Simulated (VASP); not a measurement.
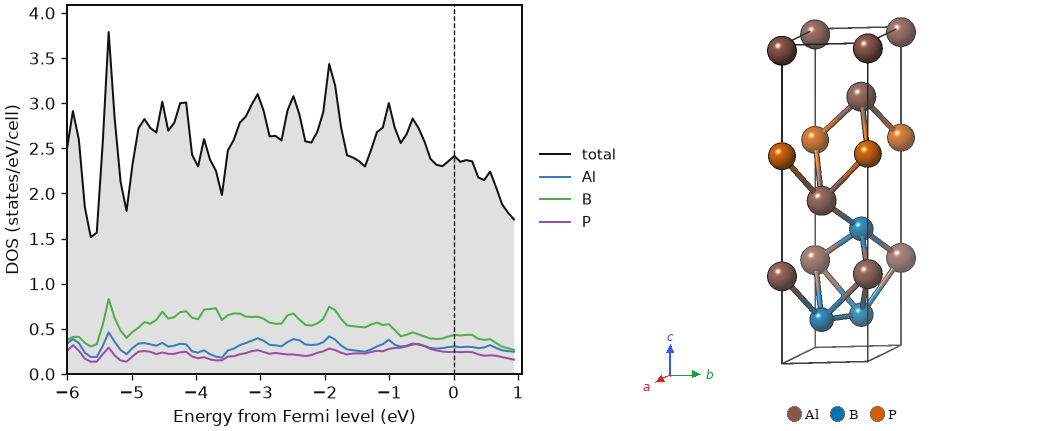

Density of states, beside the structure. Energies are counted from the Fermi level. The partial curves are projected inside the PAW spheres; the rest of the total lies in parts that aren't drawn and between the spheres.

Structure: Al₄B₃P, space group P3m1 (No. 156), 8 atoms in the cell; a = 3.102 Å, c = 11.653 Å (hexagonal axes).

Method: PBE, VASP PAW PBE potentials, release 64 (Al, B, P), no spin polarisation, no spin-orbit coupling, 12×12×4 k mesh in the self-consistent step, 520 eV cutoff, Gaussian smearing of 0.1 eV (VASP).

Question: Metal or insulator, and how many states lie at the Fermi level?

Answer: It is a metal. The density of states at the Fermi level is about 2.4 per eV and cell (mean within 0.25 eV), or 0.29 per atom.

The density of states was taken on a 18×18×6 mesh with the tetrahedron method. The cell was built by a generator and needn't be a form met in nature.

The VASP run behind this (8 atoms in its input) took 31 s of wall time on 8 MPI ranks of AMD EPYC 9R45 (Zen 5). The command was `mpirun -np 8 vasp_std > vasp.out`. The host was shared with other jobs, which can slow a run.
